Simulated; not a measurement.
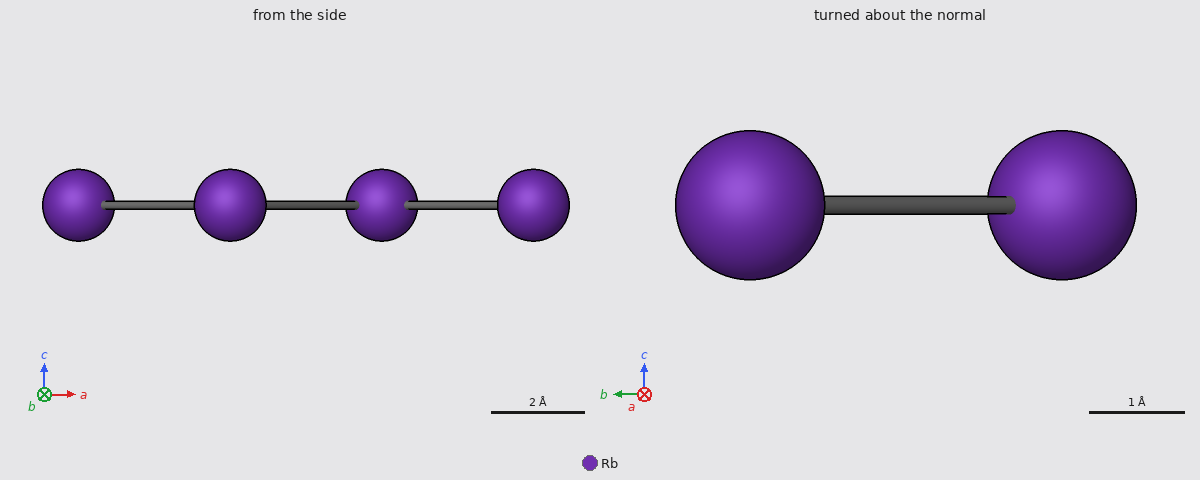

A ball-and-stick picture of a periodic sheet, seen from the side and turned about the normal. The surface normal points up in side views; the vacuum is left out. 2×1 cells are drawn in the plane, with atoms at the edges repeated.

The cell holds 2 Rb.

Q: What height do the atoms span?

A: About 0.0 Å from the lowest to the highest atom.

Q: Describe the coordination and connectivity.

A: The Rb atoms are each bonded to four Rb in a square planar arrangement at about 4.6 Å. The contacts within bonding distance build Rb layers parallel to the surface.

The structure comes from a structure type filled with this element by a generator (whether the element takes this form wasn't checked). What is shown is the relaxed result from the program, DFT PBE, scalar-relativistic, plane waves, PAW.

Run time: the PBE cell relaxation behind this (2 atoms in its input) took 5 min of wall time on one thread of Arm Neoverse N1, with a peak memory of 0.88 GiB. The host was shared, and the program was a development build.
